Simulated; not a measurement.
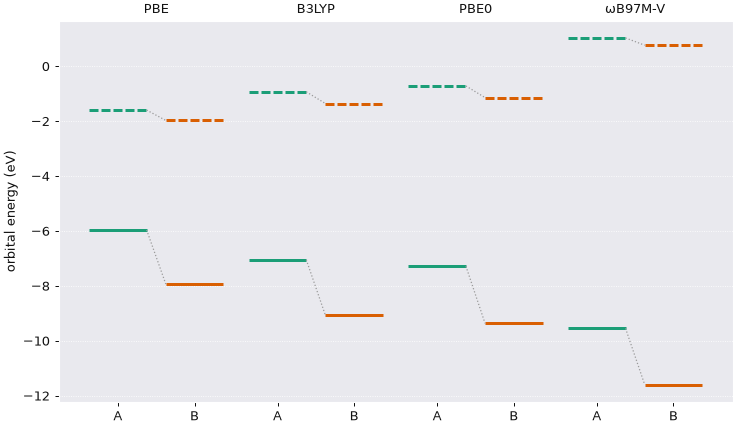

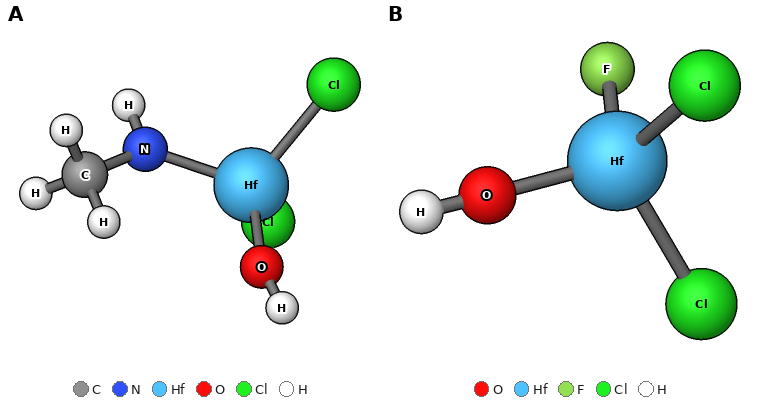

One change: A, CH₅Cl₂HfNO (SMILES C[NH][Hf]([OH])([Cl])[Cl]), becomes B, HfHOCl₂F (SMILES [OH][Hf]([F])([Cl])[Cl]). CH₄N (bound through N) on Hf is replaced by F. HOMO (solid) and LUMO (dashed) computed in def2-TZVPP at PBE0-D4/def2-TZVP geometries, both minima by their frequencies, gas phase. Empty levels above zero depend strongly on the basis.

Question: What does the change do to HOMO and LUMO?

Answer: PBE: the HOMO falls by 1.97 eV, the LUMO falls by 0.38 eV, and the separation goes from 4.37 to 5.96 eV. B3LYP: the HOMO falls by 2.03 eV, the LUMO falls by 0.43 eV, and the separation goes from 6.12 to 7.71 eV. PBE0: the HOMO falls by 2.09 eV, the LUMO falls by 0.42 eV, and the separation goes from 6.56 to 8.22 eV. ωB97M-V: the HOMO falls by 2.05 eV, the LUMO falls by 0.27 eV, and the separation goes from 10.58 to 12.36 eV.

Question: Do the functionals agree on the effect?

Answer: They agree on the direction for both levels; the HOMO shift lies between −2.09 and −1.97 eV and the LUMO shift between −0.43 and −0.27 eV, while the separations themselves differ by up to 6.4 eV between functionals.

Note: core potentials past krypton; spin-orbit coupling is left out, and with Hf it can shift these values; one conformer of each flexible molecule.
